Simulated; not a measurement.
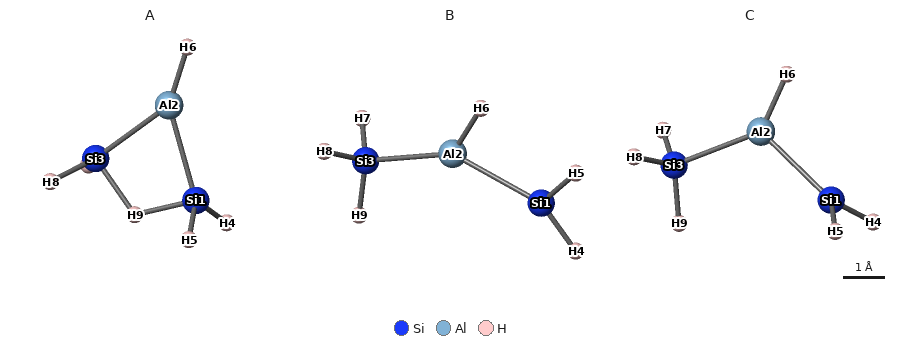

3 geometries from one relaxation of AlSi$_{2}$H$_{6}$ (charge +1), in shuffled order. A ball-and-stick model, seen at a tilt.

The run was meant to prepare an end point of a later path (torsion) calculation, from a guessed geometry; whether the relaxed structure still is that end point isn't judged here.

These are results of RKS PBE-D4/def2-mTZVP, not measurements. Set-up: no spin polarisation; force threshold 0.015 eV/Å; at most 40 steps.

Q: Put them in the order of the run, from the start to the converged end.

A: B, C, A. They are steps 0, 13, 33, at +93.5 kJ/mol, +43.7 kJ/mol relative to the last. Over 32 accepted moves (33 points after the start) the energy falls by 93.5 kJ/mol. The largest force component goes from 0.39 to 0.0057 eV/Å. The line search rejected the trial step at point 29 of the run, counted from 0. The largest move after the best rigid fit is that of H5, 2.71 Å. By element the largest moves are H 2.71 Å, Al 1.30 Å, Si 1.18 Å. Near-neighbour distances that change, for instance: Si1–H9 5.015 → 1.697 Å, Si1–Si3 4.742 → 2.812 Å, Si3–H9 1.479 → 1.697 Å, Si1–Al2 2.555 → 2.451 Å. New bonds form, among them: Si1–H9 (5.02 → 1.70 Å). Bond angles that change, for instance: Si1–Al2–Si3 144.4° → 70.0°, Si1–Al2–H6 81.7° → 145.0°, Al2–Si1–H4 147.3° → 122.8°. Among other motions, torsion angles change about Si1–Al2 by about 85°. The run took 31 s on 2 threads of Intel(R) Xeon(R) Platinum 8488C (Sapphire Rapids), on a shared host, peak memory 0.14 GiB.
